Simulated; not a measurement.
**C5H15GaO: density, localisation and related maps**

```xyz
22

C     1.3349    0.1293   -1.7326
O     0.2858    0.6867   -0.9638
C    -0.8514    1.0009   -1.7453
H     1.0181   -0.8095   -2.1998
H     2.1664   -0.0608   -1.0571
H     1.6442    0.8364   -2.5086
H    -1.2599    0.1005   -2.2167
H    -1.5941    1.4333   -1.0778
H    -0.5830    1.7278   -2.5183
C     1.7467   -0.2517    1.6703
Ga   -0.1202   -0.2777    0.9863
C    -1.3818    1.0953    1.6767
C    -0.8543   -1.9839    0.2694
H     1.7424   -0.4361    2.7491
H     2.2166    0.7241    1.5178
H     2.3819   -1.0175    1.2175
H    -1.4966    0.9761    2.7586
H    -2.3807    1.0216    1.2390
H    -1.0027    2.1072    1.5075
H    -1.1186   -2.6502    1.0967
H    -0.1301   -2.5201   -0.3503
H    -1.7637   -1.8318   -0.3186
```

Geometry: PBE0-D4/def2-TZVP.

Computed with RKS PBE0-D4/def2-TZVPPD.

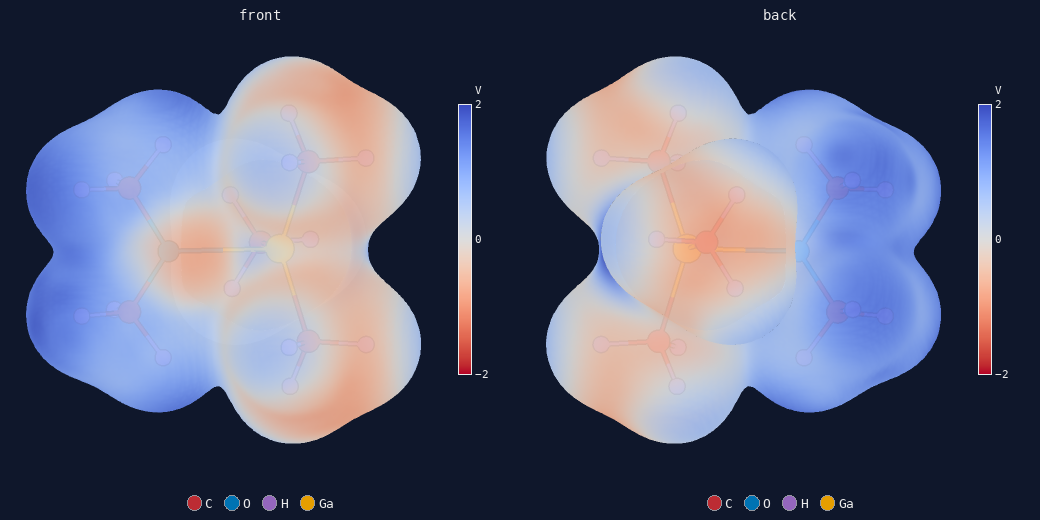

Figure 1. The electrostatic potential painted on the density surface at 0.004 e/bohr³, seen from the front and from behind; red is negative and blue positive.

Describe the electrostatic potential map.

Answer. The most negative region (about −0.8 V, or −18 kcal/mol for a unit charge) lies over C10, C12 and C13, the most positive (about +1.7 V, or +39 kcal/mol for a unit charge) over H9 and Ga11.

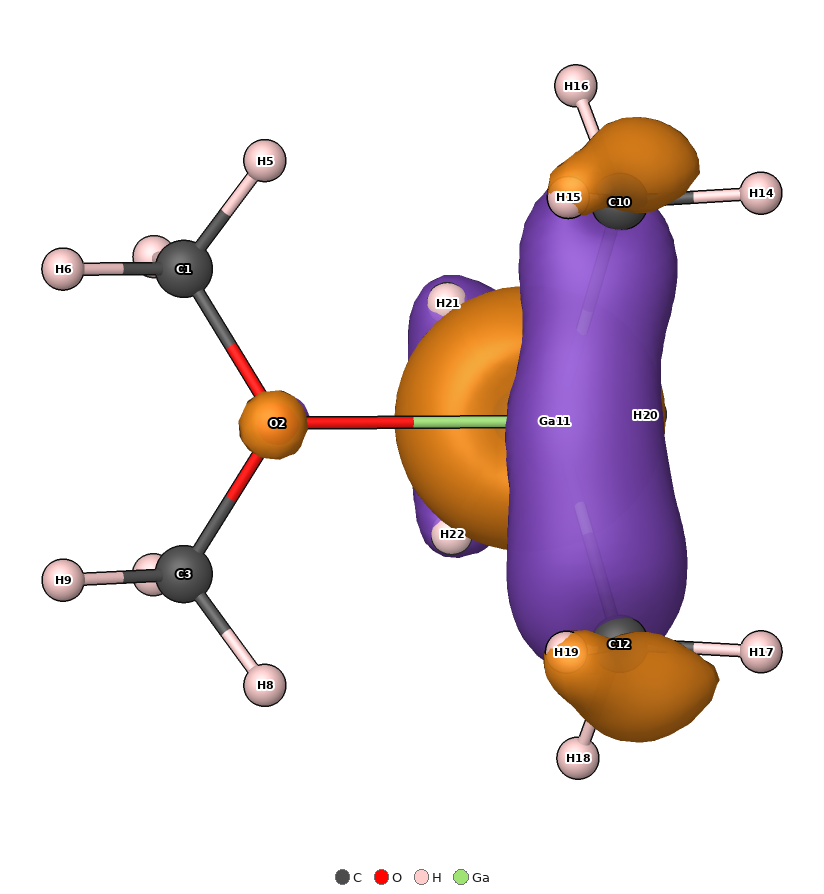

Figure 2. The HOMO at ±0.15 Å⁻³ᐟ² (orange and purple are the two phases), seen across its widest extent.

Describe this orbital and give its energy.

Answer. Its weight (Hirshfeld) is mainly on C13 (about 35 %), Ga11 (about 20 %), C12 (about 10 %) and C10 (about 10 %). Its energy is −6.85 eV.

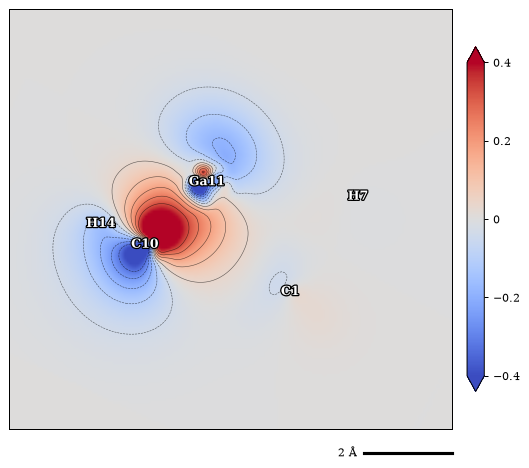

Figure 3. The HOMO−1 on the plane of atoms Ga11, C10 and H14 (values in Å⁻³ᐟ²; the overall sign is arbitrary).

What is the character of this orbital?

Answer. By Hirshfeld shares it lies mainly on C10 (about 30 %), C12 (about 25 %) and Ga11 (about 20 %). Its energy is −6.90 eV.

Run time: the PBE0-D4/def2-TZVPPD run behind this (22 atoms in its input) needed 4.1 s (wall time) on one NVIDIA H100 GPU, with 4 threads (processor not recorded). The command was `dft run in.yaml --threads 4 --pin off --events-out ev --progress --plain --max-ram 41984MiB --backend cuda --devices 0, --max-vram 37GiB`. The GPU was shared, so the time is rough. The program was a development build.
